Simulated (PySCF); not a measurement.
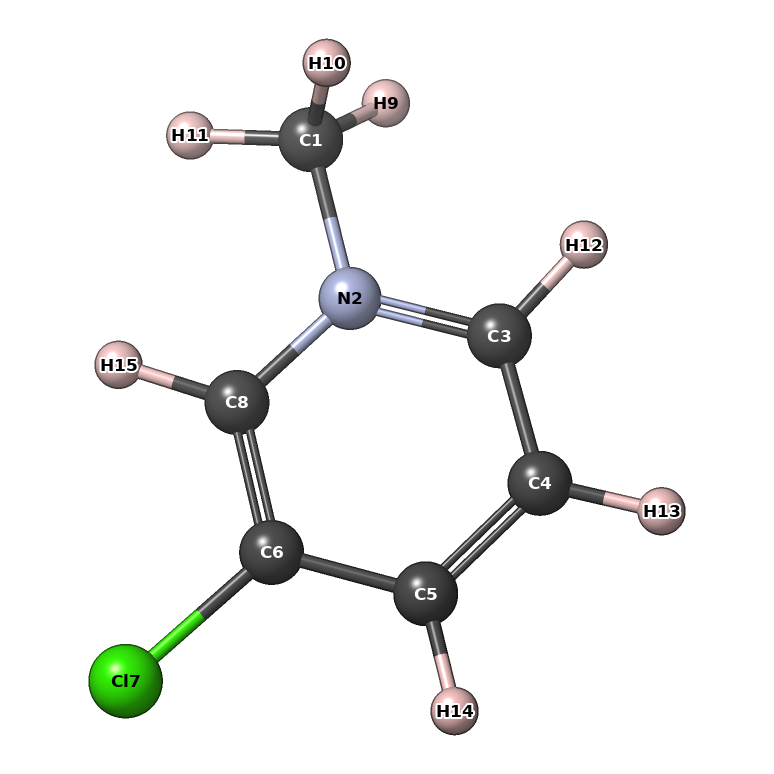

Charge +1, singlet. The computed structure is the end point of a PBE0-D3(BJ)/def2-SVP optimisation. No frequency run is at hand to confirm it as a minimum. Method: B3LYP/pcJ-1 indirect spin-spin coupling, non-relativistic, gas phase (PySCF 2.14.0). Isotopes: 13C, 1H, 15N.

Give the spin–spin coupling constants of these pairs, with the number of bonds between them: C1/N2, N2/C8, N2/C3, N2/H10, N2/H12, N2/H9, N2/C6, N2/C4, N2/H15, N2/H13, N2/C5.

| pair | bonds apart | J (Hz) |
| --- | --- | --- |
| C1, N2 | 1 | −8.9 |
| N2, C8 | 1 | −15.1 |
| N2, C3 | 1 | −14.6 |
| N2, H10 | 2 | 1.6 |
| N2, H12 | 2 | −2.9 |
| N2, H9 | 2 | 1.0 |
| N2, C6 | 2 | 1.1 |
| N2, C4 | 2 | 1.5 |
| N2, H15 | 2 | −2.4 |
| N2, H13 | 3 | −5.3 |
| N2, C5 | 3 | −4.3 |

Time and hardware: the B3LYP/pcJ-1 indirect spin-spin coupling run behind this (15 atoms in its input) took 1.9 min (wall time) on one thread (processor not recorded).
